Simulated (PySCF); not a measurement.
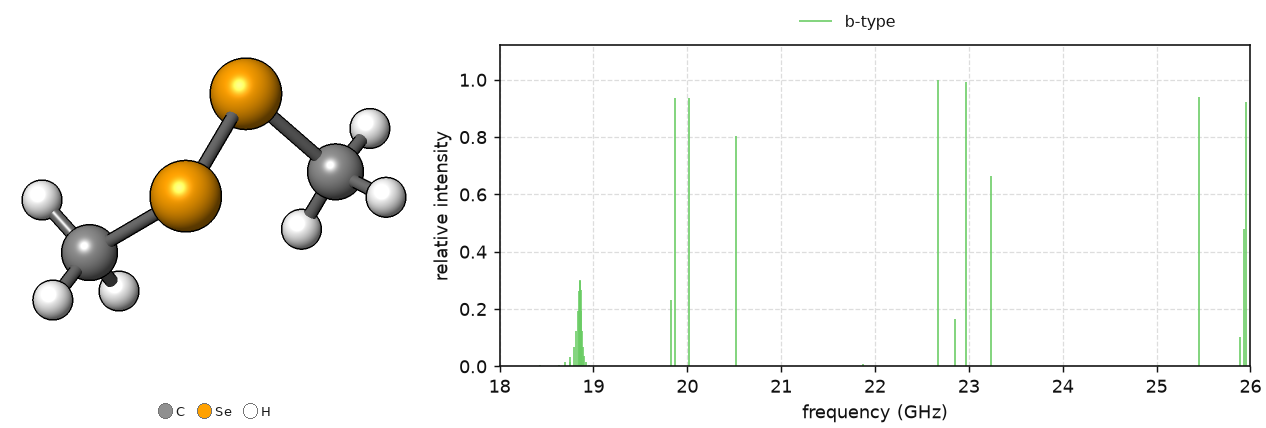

C₂H₆Se₂ (dimethyl diselenide), SMILES C[Se][Se]C. Simulated rotational absorption lines between 18 and 26 GHz at 1.5 K: rigid rotor with the equilibrium constants and dipole of one optimised conformer (PBE0-D3(BJ)/def2-SVP, PySCF 2.14.0), commonest isotopes; no centrifugal distortion, hyperfine structure, internal rotation or nuclear-spin weights; lines within 1 MHz of each other are summed. Lines of different type are drawn apart.

**What are the rotational constants, and what kind of rotor is it?**

Rotational constants A, B, C = 5.210, 1.462, 1.413 GHz; Ray's κ = −0.97, a near-prolate asymmetric top.

**Assign the strongest lines, as J(Ka,Kc).**

```
  GHz   upper   lower  type  relative intensity
22.67  4(2,3)  3(1,2)     b                1.00
22.97  4(2,2)  3(1,3)     b                0.99
25.45  5(2,4)  4(1,3)     b                0.94
19.87  3(2,2)  2(1,1)     b                0.94
```

Known limits of this run: coarse grid, loose stop and no frequency check, small forces are noise and the end may be a saddle.

Cost: the PBE0-D3(BJ)/def2-SVP geometry optimisation behind this (10 atoms in its input) needed 51 s on one thread of Arm Neoverse V1, with a peak memory of 0.5 GiB. The host was shared with other jobs.
